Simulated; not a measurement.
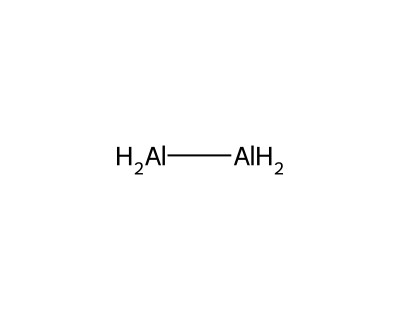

The drawing above gives the connectivity. The geometry was computed by an optimisation with PBE0-D4/def2-TZVP. No frequency run is at hand to confirm it as a minimum.

Describe the 3D structure.

Formula Al2H4. As SMILES it reads `[AlH2][AlH2]`. Coordination: 2 Al trigonal planar.

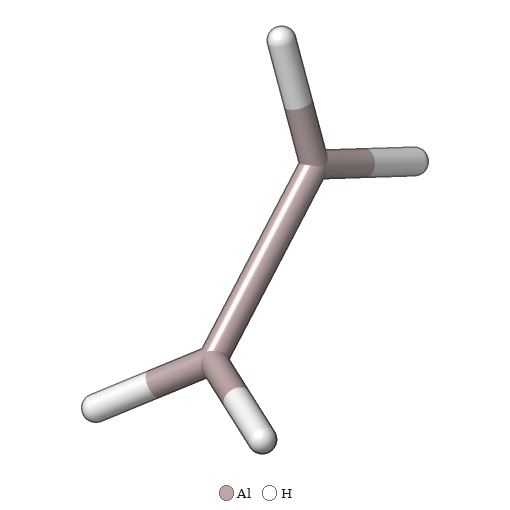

Run time: the PBE0-D4/def2-TZVP relaxation behind this (6 atoms in its input) needed 42 s (wall time) on 2 threads of Intel Xeon at 2.5 GHz. The host was shared, and the program was a development build.
